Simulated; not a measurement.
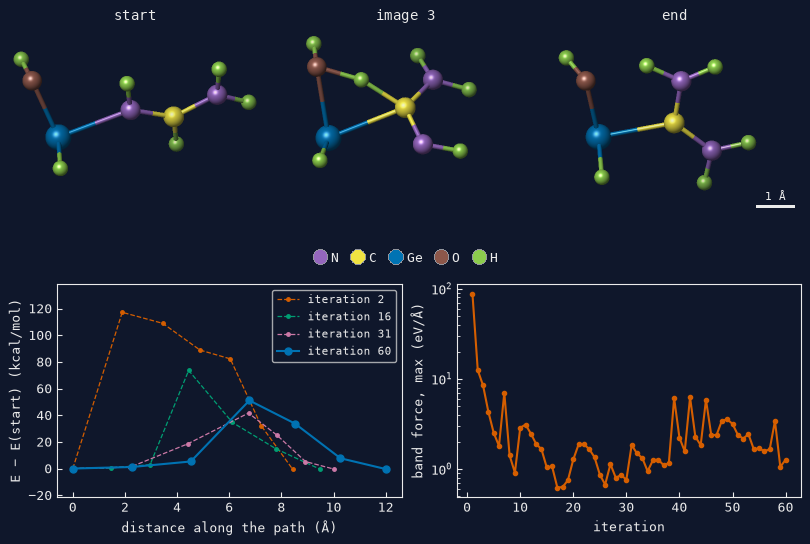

NEB run on CH₆GeN₂O. Images are numbered from 0 (start) to 6 (end). The plot follows the band through its iterations. The picture is a ball-and-stick view, seen from a free direction.

Method: RKS PBE-D4/def2-SVP. Settings: 5 movable images; climbing image; force threshold 0.03 eV/Å; iteration limit 60; starting path through a guess of the saddle point.

### How did the profile develop, and is the result final?

The result isn't final. The band hadn't converged when the run stopped after 60 iterations. The largest component of the band force went from 88 to 1.3 eV/Å. The barrier read from it is provisional: over the last two iterations the highest image moved from 54.6 kcal/mol to 51.1 kcal/mol. The first iteration put the highest image at 530.4 kcal/mol. Forward barrier 51.1 kcal/mol, backward barrier 51.5 kcal/mol, with image 3 at the top; the reaction energy is −0.4 kcal/mol.

The run took 12 min on 2 threads of AMD EPYC 7R43 64-Core Processor (Zen 3) (shared host), peak memory 0.18 GiB.
